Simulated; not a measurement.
# CO on Sr(100): change of the work function, part 2 of 5

Wanted: Δφ(θ) for CO/Sr(100), starting from the top site.

Plane-wave DFT, PBE, built-in PAW (the session's first sound run).

So far, work function, upper face (eV): step 2 (the clean slab) 2.55.

## Step 3: The covered slab, k-mesh 3×3×1, coverage 0.111 ML

System of this step: CO/Sr(100). The cell holds 38 atoms: 36 Sr, 1 C and 1 O. Its edges and angles: a = 12.898 Å, b = 12.898 Å, c = 30.856 Å, α = 90.0°, β = 90.0°, γ = 90.0°. Vacuum lies along c.

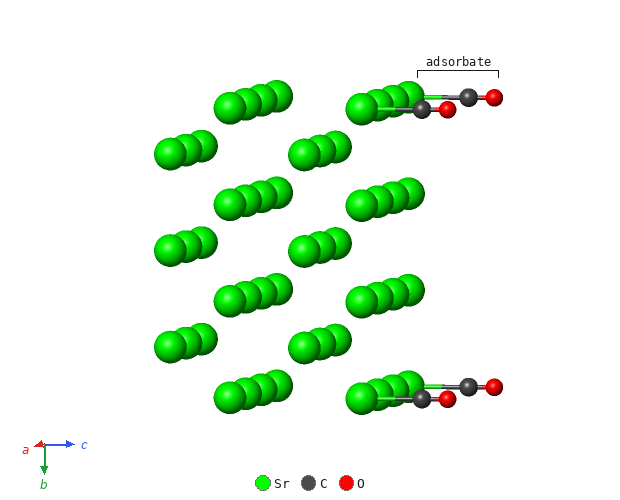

The cell of this step (strontium green, carbon dark grey, oxygen red). Some periodic images of atoms are drawn too.

The clean slab as it ended is repeated in the plane and the adsorbate is set on one face; the cell's size fixes the coverage, and the k-mesh shrinks with it to keep the sampling density about even. Adsorbate and upper layers relax, since the dipole depends on the height.

Contents of input.yaml:

```yaml
crystal:
  lattice:
    - [12.8976276888, 0.0, 0.0]
    - [0.0, 12.8976276888, 0.0]
    - [0.0, 0.0, 30.8557586455]
  atoms:
    - { symbol: Sr, position: [0.1666666667, 0.1666666667, 0.291679751] }
    - { symbol: Sr, position: [0.0, 0.0, 0.3902026892] }
    - { symbol: Sr, position: [0.1666666667, 0.1666666667, 0.4875566189] }
    - { symbol: Sr, position: [0.0, 0.0, 0.582897956] }
    - { symbol: Sr, position: [0.1666666667, 0.5, 0.291679751] }
    - { symbol: Sr, position: [0.0, 0.3333333333, 0.3902026892] }
    - { symbol: Sr, position: [0.1666666667, 0.5, 0.4875566189] }
    - { symbol: Sr, position: [0.0, 0.3333333333, 0.582897956] }
    - { symbol: Sr, position: [0.1666666667, 0.8333333333, 0.291679751] }
    - { symbol: Sr, position: [0.0, 0.6666666667, 0.3902026892] }
    - { symbol: Sr, position: [0.1666666667, 0.8333333333, 0.4875566189] }
    - { symbol: Sr, position: [0.0, 0.6666666667, 0.582897956] }
    - { symbol: Sr, position: [0.5, 0.1666666667, 0.291679751] }
    - { symbol: Sr, position: [0.3333333333, 0.0, 0.3902026892] }
    - { symbol: Sr, position: [0.5, 0.1666666667, 0.4875566189] }
    - { symbol: Sr, position: [0.3333333333, 0.0, 0.582897956] }
    - { symbol: Sr, position: [0.5, 0.5, 0.291679751] }
    - { symbol: Sr, position: [0.3333333333, 0.3333333333, 0.3902026892] }
    - { symbol: Sr, position: [0.5, 0.5, 0.4875566189] }
    - { symbol: Sr, position: [0.3333333333, 0.3333333333, 0.582897956] }
    - { symbol: Sr, position: [0.5, 0.8333333333, 0.291679751] }
    - { symbol: Sr, position: [0.3333333333, 0.6666666667, 0.3902026892] }
    - { symbol: Sr, position: [0.5, 0.8333333333, 0.4875566189] }
    - { symbol: Sr, position: [0.3333333333, 0.6666666667, 0.582897956] }
    - { symbol: Sr, position: [0.8333333333, 0.1666666667, 0.291679751] }
    - { symbol: Sr, position: [0.6666666667, 0.0, 0.3902026892] }
    - { symbol: Sr, position: [0.8333333333, 0.1666666667, 0.4875566189] }
    - { symbol: Sr, position: [0.6666666667, 0.0, 0.582897956] }
    - { symbol: Sr, position: [0.8333333333, 0.5, 0.291679751] }
    - { symbol: Sr, position: [0.6666666667, 0.3333333333, 0.3902026892] }
    - { symbol: Sr, position: [0.8333333333, 0.5, 0.4875566189] }
    - { symbol: Sr, position: [0.6666666667, 0.3333333333, 0.582897956] }
    - { symbol: Sr, position: [0.8333333333, 0.8333333333, 0.291679751] }
    - { symbol: Sr, position: [0.6666666667, 0.6666666667, 0.3902026892] }
    - { symbol: Sr, position: [0.8333333333, 0.8333333333, 0.4875566189] }
    - { symbol: Sr, position: [0.6666666667, 0.6666666667, 0.582897956] }
    - { symbol: C, position: [0.0, 0.0, 0.6707259699] }
    - { symbol: O, position: [0.0, 0.0, 0.708320249] }
kpoints:
  mp_grid: { grid: [3, 3, 1] }
hamiltonian:
  xc: pbe
scf:
  occupations: { method: fermi_dirac, width: 0.1 }
  convergence: { dr2_threshold: 1.0e-08 }
efield:
  axis: 3
  dipole_correction: true
  ramp_position: 0.97
  ramp_width: 0.06
relax:
  f_tol: 0.02
  max_steps: 60
  constraints:
    - { sites: [0, 1, 4, 5, 8, 9, 12, 13, 16, 17, 20, 21, 24, 25, 28, 29, 32, 33] }
output:
  bader: true
  write_potential: true
  write_density: true
  volumetric_format: npy
```

The run is started by

```
dft run input.yaml --threads 4 --pin off --max-ram 12288MiB --backend cpu --events-out ev --progress --plain --runs-dir out
```

Numbers of over 12 decimals in the logs are rounded to 6 here.

The log of the run:

```text
[...]
Crystal: 38 atoms, lattice volume = 5132.818 Å³
Basis set: ecut = 420 eV, 100463 PW (Γ), exchange–correlation on 180×180×432 points (8 copies of the dense FFT grid, shifted against one another)
Bands: 223, of which v1, the nominal top of the filled ones, is band 185 counted from 1 (184 counted from 0)
Symmetry: 8 space group operations
[...]
k-points: 3 of 9
[...]
SCF iter   1: F=—  HF=-128403.064855 eV  |F-HF|=—  |Δ(HF+E_count)|=         —  Δρ=2.41e-3  dr2=9.33e0  ethr=1.77e-3  p=-0.528 e·Å  D=-1.86e-2 V/Å  ΔV_dip=0.57 eV  dr2_dipole=5.19e-1  V_vac-E_F(+/−)=2.89/2.32 eV  ⟨swp⟩=22.0  Hψ=5270  notcnv=0
[...]
SCF iter  11: F=-128402.599976 eV  HF=-128402.599976 eV  |F-HF|=2.31e-8  |Δ(HF+E_count)|=   1.77e-7  Δρ=3.00e-7  dr2=8.52e-9  ethr=2.70e-12  p=-0.223 e·Å  D=-7.86e-3 V/Å  ΔV_dip=0.24 eV  dr2_dipole=1.68e-11  V_vac-E_F(+/−)=2.80/2.56 eV  ⟨swp⟩=15.3  Hψ=7812  notcnv=0
SCF 1 converged in 11 iterations: F = -128402.599976 eV  dr2 = 8.52e-9
[...]
relax step   1: F+E_penalty+E_count = -128402.59997613 eV  Δ(F+E_penalty+E_count) = +0.000e0 eV  max|allowed force component| = 5.541e-1 eV/Å  Δτ_max = 0.0000 Å  (11 SCF iters, accepted)
[...]
SCF iter   8: F=-128402.604368 eV  HF=-128402.604368 eV  |F-HF|=2.77e-8  |Δ(HF+E_count)|=   1.07e-7  Δρ=2.33e-7  dr2=4.21e-9  ethr=2.70e-12  p=-0.214 e·Å  D=-7.53e-3 V/Å  ΔV_dip=0.23 eV  dr2_dipole=1.71e-11  V_vac-E_F(+/−)=2.79/2.56 eV  ⟨swp⟩=19.3  Hψ=7404  notcnv=0
SCF 2 converged in 8 iterations: F = -128402.604368 eV  dr2 = 4.21e-9
[...]
relax step   2: F+E_penalty+E_count = -128402.60436755 eV  Δ(F+E_penalty+E_count) = -4.391e-3 eV  max|allowed force component| = 1.323e-1 eV/Å  Δτ_max = 0.0151 Å  (8 SCF iters, accepted)
SCF iter   1: F=—  HF=-128402.605572 eV  |F-HF|=—  |Δ(HF+E_count)|=         —  Δρ=4.07e-4  dr2=7.88e-3  ethr=1.34e-4  p=-0.214 e·Å  D=-7.53e-3 V/Å  ΔV_dip=0.23 eV  dr2_dipole=2.00e-3  V_vac-E_F(+/−)=2.79/2.56 eV  ⟨swp⟩=11.3  Hψ=2280  notcnv=0
[...]
SCF iter   9: F=-128402.606319 eV  HF=-128402.606319 eV  |F-HF|=1.68e-8  |Δ(HF+E_count)|=   1.98e-8  Δρ=1.43e-7  dr2=1.93e-9  ethr=2.70e-12  p=-0.209 e·Å  D=-7.37e-3 V/Å  ΔV_dip=0.23 eV  dr2_dipole=2.68e-11  V_vac-E_F(+/−)=2.79/2.56 eV  ⟨swp⟩=24.0  Hψ=8551  notcnv=0
SCF 3 converged in 9 iterations: F = -128402.606319 eV  dr2 = 1.93e-9
relax step   3: F+E_penalty+E_count = -128402.60631884 eV  Δ(F+E_penalty+E_count) = -1.951e-3 eV  max|allowed force component| = 5.500e-2 eV/Å  Δτ_max = 0.0213 Å  (9 SCF iters, accepted)
SCF iter   1: F=—  HF=-128402.607031 eV  |F-HF|=—  |Δ(HF+E_count)|=         —  Δρ=6.25e-4  dr2=5.79e-3  ethr=1.30e-5  p=-0.209 e·Å  D=-7.37e-3 V/Å  ΔV_dip=0.23 eV  dr2_dipole=2.21e-5  V_vac-E_F(+/−)=2.79/2.56 eV  ⟨swp⟩=13.0  Hψ=2874  notcnv=0
[...]
SCF iter   8: F=-128402.606526 eV  HF=-128402.606526 eV  |F-HF|=3.62e-8  |Δ(HF+E_count)|=   3.20e-8  Δρ=2.71e-7  dr2=6.44e-9  ethr=2.70e-12  p=-0.208 e·Å  D=-7.32e-3 V/Å  ΔV_dip=0.23 eV  dr2_dipole=6.12e-11  V_vac-E_F(+/−)=2.79/2.56 eV  ⟨swp⟩=18.3  Hψ=8571  notcnv=0
SCF 4 converged in 8 iterations: F = -128402.606526 eV  dr2 = 6.44e-9
relax step   4: F+E_penalty+E_count = -128402.60652579 eV  Δ(F+E_penalty+E_count) = -2.070e-4 eV  max|allowed force component| = 1.799e-2 eV/Å  Δτ_max = 0.0251 Å  (8 SCF iters, accepted)
NSCF: frozen V_eff on 3 k-points
the search or the solves at the SCF's close seem to have found levels that the self-consistency loop had missed (the run counts 1). By its estimate they hold 8.78e-5 electrons. The energies and the density leave them out; if the run goes on with those levels, later outputs use occupations computed again with them
[...]
SCF converged after 8 iterations
Free energy (F): -128402.606526 eV
[...]
Internal energy: -128400.975208 eV  (E = F + TS)
E sigma→0 (E₀):  -128401.790867 eV
Entropy (-TS):   -1.631318 eV (-42.929 meV/atom)
Fermi energy:    0.422709 eV
Dipole field:    D = -0.007323 V/Å  (p = -0.207712 e·Å, saw-weighted, corrected)
Work function:   Φ+ = 2.7870 eV   Φ− = 2.5611 eV
[...]
--- Forces (eV/Å), atoms counted from 1 ---
  atom   1  Sr     0.00112346     0.00112346     0.07956112
  atom   2  Sr     0.00000000     0.00000000    -0.07418223
  atom   3  Sr     0.00287607     0.00287607    -0.00466173
  atom   4  Sr     0.00000000     0.00000000     0.01557368
  atom   5  Sr    -0.00065143     0.00000000     0.08041965
  atom   6  Sr     0.00000000     0.00401848    -0.08328568
  atom   7  Sr    -0.00032443     0.00000000     0.00048969
  atom   8  Sr     0.00000000    -0.00245377     0.00144616
  atom   9  Sr     0.00112346    -0.00112346     0.07956112
  atom  10  Sr     0.00000000    -0.00401848    -0.08328568
  atom  11  Sr     0.00287607    -0.00287607    -0.00466173
  atom  12  Sr     0.00000000     0.00245377     0.00144616
  atom  13  Sr     0.00000000    -0.00065143     0.08041965
  atom  14  Sr     0.00401848     0.00000000    -0.08328568
  atom  15  Sr     0.00000000    -0.00032443     0.00048969
  atom  16  Sr    -0.00245377     0.00000000     0.00144616
  atom  17  Sr    -0.00000000     0.00000000     0.07891891
  atom  18  Sr     0.00318992     0.00318992    -0.07646642
  atom  19  Sr     0.00000000     0.00000000    -0.00009922
  atom  20  Sr     0.00040993     0.00040993    -0.00034928
  atom  21  Sr     0.00000000     0.00065143     0.08041965
  atom  22  Sr     0.00318992    -0.00318992    -0.07646642
  atom  23  Sr     0.00000000     0.00032443     0.00048969
  atom  24  Sr     0.00040993    -0.00040993    -0.00034928
  atom  25  Sr    -0.00112346     0.00112346     0.07956112
  atom  26  Sr    -0.00401848     0.00000000    -0.08328568
  atom  27  Sr    -0.00287607     0.00287607    -0.00466173
  atom  28  Sr     0.00245377     0.00000000     0.00144616
  atom  29  Sr     0.00065143     0.00000000     0.08041965
  atom  30  Sr    -0.00318992     0.00318992    -0.07646642
  atom  31  Sr     0.00032443     0.00000000     0.00048969
  atom  32  Sr    -0.00040993     0.00040993    -0.00034928
  atom  33  Sr    -0.00112346    -0.00112346     0.07956112
  atom  34  Sr    -0.00318992    -0.00318992    -0.07646642
  atom  35  Sr    -0.00287607    -0.00287607    -0.00466173
  atom  36  Sr    -0.00040993    -0.00040993    -0.00034928
  atom  37  C     -0.00000000     0.00000000    -0.01798661
  atom  38  O      0.00000000     0.00000000     0.00915459
  max |Σ_I F_I| component: 6.84e-6 eV/Å
--- Band table (eV) ---
  k-point 0: bands = [... 181 lower, 0.4239, 0.4239, 0.4308, 0.4324, 0.4367, 0.4367, 0.4506, 0.4582, ... 34 higher]
  k-point 1: bands = [... 181 lower, 0.4497, 0.4509, 0.4640, 0.4651, 0.4738, 0.4871, 0.4977, 0.5719, ... 34 higher]
  k-point 2: bands = [... 181 lower, 0.1076, 0.2174, 0.2924, 0.4435, 0.4561, 0.4653, 0.4811, 0.4848, ... 34 higher]
--- Relaxed structure (4 steps of the walk, 4 accepted, 0 SCFs on fresh bases) ---
  F+E_penalty+E_count = -128402.60652579 eV   max|allowed force component| = 1.799e-2 eV/Å
  atoms:
    - { symbol: Sr, position: [0.166667, 0.166667, 0.291680] }
    - { symbol: Sr, position: [0.0, 0.0, 0.3902026892] }
    - { symbol: Sr, position: [0.167406, 0.167406, 0.487045] }
    - { symbol: Sr, position: [0, 0.0, 0.580961] }
    - { symbol: Sr, position: [0.166667, 0.500000, 0.291680] }
    - { symbol: Sr, position: [0.0, 0.333333, 0.3902026892] }
    - { symbol: Sr, position: [0.166211, 0.500000, 0.487677] }
    - { symbol: Sr, position: [0, 0.330977, 0.583496] }
    - { symbol: Sr, position: [0.166667, 0.833333, 0.291680] }
    - { symbol: Sr, position: [0.0, 0.666667, 0.3902026892] }
    - { symbol: Sr, position: [0.167406, 0.832594, 0.487045] }
    - { symbol: Sr, position: [0, 0.669023, 0.583496] }
    - { symbol: Sr, position: [0.500000, 0.166667, 0.291680] }
    - { symbol: Sr, position: [0.333333, 0.0, 0.3902026892] }
    - { symbol: Sr, position: [0.500000, 0.166211, 0.487677] }
    - { symbol: Sr, position: [0.330977, 0.0, 0.583496] }
    - { symbol: Sr, position: [0.500000, 0.500000, 0.291680] }
    - { symbol: Sr, position: [0.333333, 0.333333, 0.3902026892] }
    - { symbol: Sr, position: [0.500000, 0.500000, 0.487451] }
    - { symbol: Sr, position: [0.333440, 0.333440, 0.582692] }
    - { symbol: Sr, position: [0.500000, 0.833333, 0.291680] }
    - { symbol: Sr, position: [0.333333, 0.666667, 0.3902026892] }
    - { symbol: Sr, position: [0.500000, 0.833789, 0.487677] }
    - { symbol: Sr, position: [0.333440, 0.666560, 0.582692] }
    - { symbol: Sr, position: [0.833333, 0.166667, 0.291680] }
    - { symbol: Sr, position: [0.666667, 0.0, 0.3902026892] }
    - { symbol: Sr, position: [0.832594, 0.167406, 0.487045] }
    - { symbol: Sr, position: [0.669023, 0.0, 0.583496] }
    - { symbol: Sr, position: [0.833333, 0.500000, 0.291680] }
    - { symbol: Sr, position: [0.666667, 0.333333, 0.3902026892] }
    - { symbol: Sr, position: [0.833789, 0.500000, 0.487677] }
    - { symbol: Sr, position: [0.666560, 0.333440, 0.582692] }
    - { symbol: Sr, position: [0.833333, 0.833333, 0.291680] }
    - { symbol: Sr, position: [0.666667, 0.666667, 0.3902026892] }
    - { symbol: Sr, position: [0.832594, 0.832594, 0.487045] }
    - { symbol: Sr, position: [0.666560, 0.666560, 0.582692] }
    - { symbol: C, position: [0, 0.0, 0.669561] }
    - { symbol: O, position: [0, 0.0, 0.706968] }
--- Bader charges: 38 sites ---
  site symbol  charge [e]  shift [e]
     0     Sr     -0.1439     0.0000
     1     Sr      0.1582     0.0000
     2     Sr      0.1299     0.0000
     3     Sr      0.2840     0.0000
     4     Sr     -0.1453     0.0000
     5     Sr      0.1423     0.0000
     6     Sr      0.1547     0.0000
     7     Sr     -0.1424     0.0000
     8     Sr     -0.1439     0.0000
     9     Sr      0.1423     0.0000
    10     Sr      0.1300     0.0000
    11     Sr     -0.1424     0.0000
    12     Sr     -0.1453     0.0000
    13     Sr      0.1423     0.0000
    14     Sr      0.1547     0.0000
    15     Sr     -0.1424     0.0000
    16     Sr     -0.1428     0.0000
    17     Sr      0.1490     0.0000
    18     Sr      0.1490     0.0000
    19     Sr     -0.1598     0.0000
    20     Sr     -0.1453     0.0000
    21     Sr      0.1490     0.0000
    22     Sr      0.1547     0.0000
    23     Sr     -0.1598     0.0000
    24     Sr     -0.1439     0.0000
    25     Sr      0.1423     0.0000
    26     Sr      0.1299     0.0000
    27     Sr     -0.1424     0.0000
    28     Sr     -0.1453     0.0000
    29     Sr      0.1490     0.0000
    30     Sr      0.1547     0.0000
    31     Sr     -0.1598     0.0000
    32     Sr     -0.1439     0.0000
    33     Sr      0.1490     0.0000
    34     Sr      0.1300     0.0000
    35     Sr     -0.1598     0.0000
    36      C      0.7465     0.0045
    37      O     -1.1330     0.0045
  estimated error of the sums over rays = 7.9e-4 e
```

The job ended after 15 min (4 threads of Arm Neoverse V1, shared host; peak memory 10 GiB).

Relaxation path:

| step | energy less that of the first step (eV) | largest force component (eV/Å) |
| --- | --- | --- |
| 1 | 0.0000 | 0.5541 |
| 2 | -0.0044 | 0.1323 |
| 3 | -0.0063 | 0.0550 |
| 4 | -0.0066 | 0.0180 |

Forces are held to the 8 operations that the run works with; a distortion that breaks them can't arise in this run.

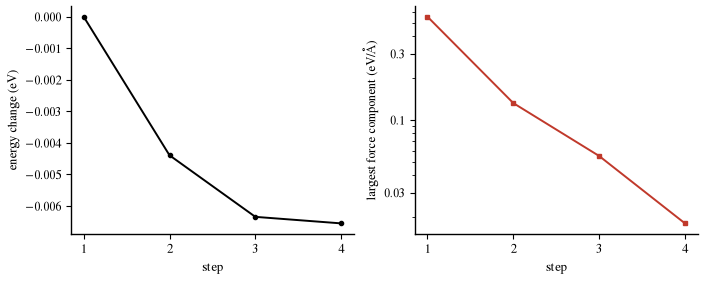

Energy and largest force along the relaxation.

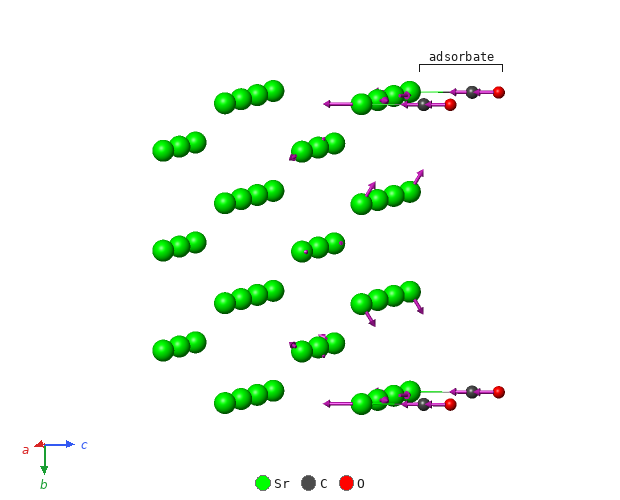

Displacements in the relaxation, exaggerated; the longest in the cell stands for 0.06 Å. Some periodic images of atoms are drawn too.

The atoms that moved most (Å):

| atom | dx | dy | dz | length |
| --- | --- | --- | --- | --- |
| Sr4 | 0.000 | 0.000 | -0.060 | 0.060 |
| O38 | 0.000 | 0.000 | -0.042 | 0.042 |
| C37 | 0.000 | 0.000 | -0.036 | 0.036 |
| Sr8 | 0.000 | -0.030 | 0.018 | 0.036 |
| Sr28 | 0.030 | 0.000 | 0.018 | 0.036 |
| Sr12 | 0.000 | 0.030 | 0.018 | 0.036 |
| Sr16 | -0.030 | 0.000 | 0.018 | 0.036 |
| Sr3 | 0.010 | 0.010 | -0.016 | 0.021 |

Final coordinates:

```xyz
38
Lattice="12.8976 0.0000 0.0000 0.0000 12.8976 0.0000 0.0000 0.0000 30.8558" Properties=species:S:1:pos:R:3
Sr    2.1496    2.1496    9.0000
Sr    0.0000    0.0000   12.0400
Sr    2.1591    2.1591   15.0282
Sr    0.0000    0.0000   17.9260
Sr    2.1496    6.4488    9.0000
Sr    0.0000    4.2992   12.0400
Sr    2.1437    6.4488   15.0476
Sr    0.0000    4.2688   18.0042
Sr    2.1496   10.7480    9.0000
Sr    0.0000    8.5984   12.0400
Sr    2.1591   10.7385   15.0282
Sr    0.0000    8.6288   18.0042
Sr    6.4488    2.1496    9.0000
Sr    4.2992    0.0000   12.0400
Sr    6.4488    2.1437   15.0476
Sr    4.2688    0.0000   18.0042
Sr    6.4488    6.4488    9.0000
Sr    4.2992    4.2992   12.0400
Sr    6.4488    6.4488   15.0407
Sr    4.3006    4.3006   17.9794
Sr    6.4488   10.7480    9.0000
Sr    4.2992    8.5984   12.0400
Sr    6.4488   10.7539   15.0476
Sr    4.3006    8.5970   17.9794
Sr   10.7480    2.1496    9.0000
Sr    8.5984    0.0000   12.0400
Sr   10.7385    2.1591   15.0282
Sr    8.6288    0.0000   18.0042
Sr   10.7480    6.4488    9.0000
Sr    8.5984    4.2992   12.0400
Sr   10.7539    6.4488   15.0476
Sr    8.5970    4.3006   17.9794
Sr   10.7480   10.7480    9.0000
Sr    8.5984    8.5984   12.0400
Sr   10.7385   10.7385   15.0282
Sr    8.5970    8.5970   17.9794
C     0.0000    0.0000   20.6598
O     0.0000    0.0000   21.8140
```

Numbers from this step:

- energy at zero smearing: -128401.7909 eV
- work function, upper face: 2.787 eV
- work function, lower face: 2.561 eV
- dipole along the normal: -0.2077 e·Å
- step between the vacuum levels: 0.2260 eV

Running mean over 3.04 Å of the planar mean; the ramp of the sawtooth is left out. The electron's electrostatic potential energy less the Fermi level by z:

| z (Å) | electron's electrostatic potential energy less the Fermi level (eV) |
| --- | --- |
| 4 | 2.55 |
| 6 | 2.25 |
| 8 | -3.19 |
| 10 | -4.02 |
| 12 | -3.89 |
| 14 | -4.02 |
| 16 | -4.13 |
| 18 | -4.10 |
| 20 | 0.855 |
| 22 | 2.42 |
| 24 | 2.78 |
| 26 | 2.79 |

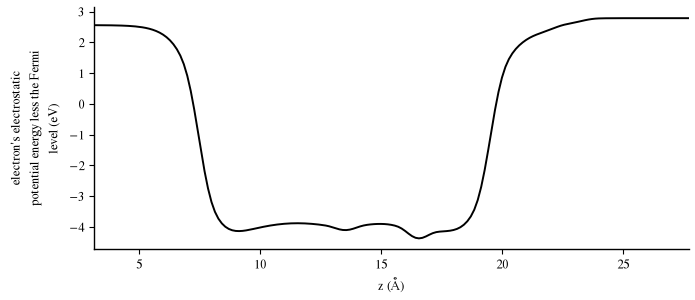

Electron's electrostatic potential energy less the Fermi level, plotted against z.

The relaxation took 4 steps and lowered the energy by 0.0065 eV; the largest force on the free atoms ends at 0.018 eV/Å.

The covered face has 2.79 eV, +0.23 eV against the clean one; the bare back face has moved by -0.01 eV, a measure of how thin the slab is.

(Part 2 of 5 ends here.)

[Logs are printed without paths, hosts, clocks, repeated set-up lines and the standing remarks that a program may print on its own settings, such as how far it seeks lower states.]

[Hosts, paths, dates, database ids (printed as entryN), source tags and the programs' standing remarks are cut or masked in the printed files.]

[Maps of the electrostatic potential energy from the program leave out the sawtooth potential of an applied field or a dipole correction, so their vacuum need not be flat; planar profiles and work functions include it.]
